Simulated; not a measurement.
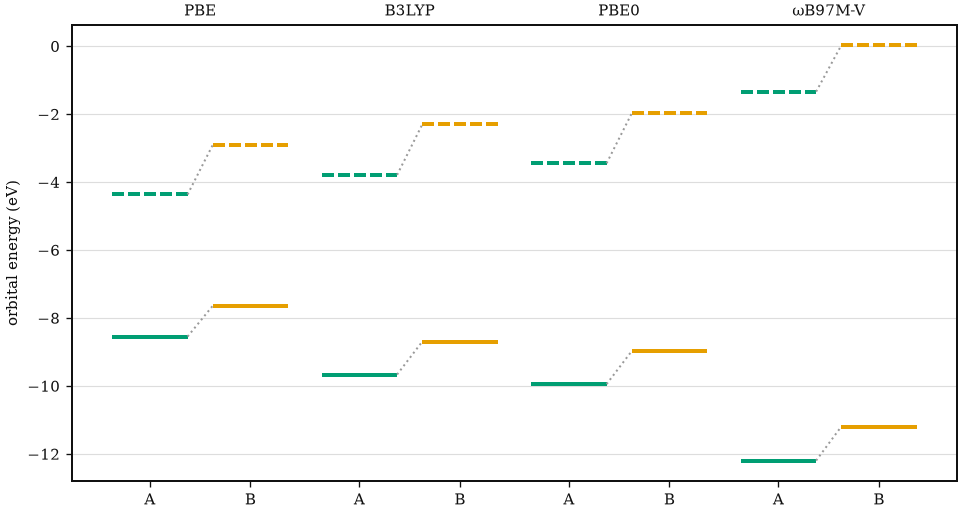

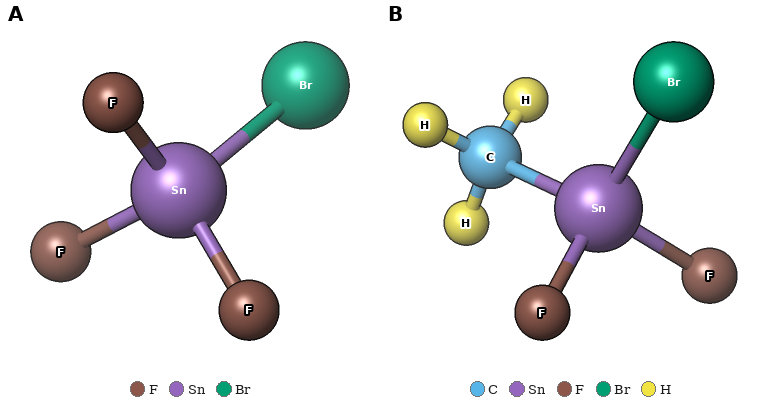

One change: A, SnBrF₃ (SMILES [F][Sn]([F])([F])[Br]), becomes B, CH₃BrF₂Sn (SMILES [CH3][Sn]([F])([F])[Br]). F on Sn is replaced by CH₃. HOMO (solid) and LUMO (dashed) computed in def2-TZVPP at PBE0-D4/def2-TZVP geometries, both minima by their frequencies, gas phase. Empty levels above zero depend strongly on the basis.

What does the change do to HOMO and LUMO?

Answer. PBE: the HOMO rises by 0.91 eV, the LUMO rises by 1.46 eV, and the separation goes from 4.18 to 4.73 eV. B3LYP: the HOMO rises by 0.97 eV, the LUMO rises by 1.49 eV, and the separation goes from 5.87 to 6.39 eV. PBE0: the HOMO rises by 0.97 eV, the LUMO rises by 1.47 eV, and the separation goes from 6.50 to 7.00 eV. ωB97M-V: the HOMO rises by 1.00 eV, the LUMO rises by 1.36 eV, and the separation goes from 10.86 to 11.22 eV.

Do the functionals agree on the effect?

Answer. They agree on the direction for both levels; the HOMO shift lies between 0.91 and 1.00 eV and the LUMO shift between 1.36 and 1.49 eV, while the separations themselves differ by up to 6.7 eV between functionals.

Note: core potentials past krypton; spin-orbit coupling is left out, and with Sn it can shift these values.
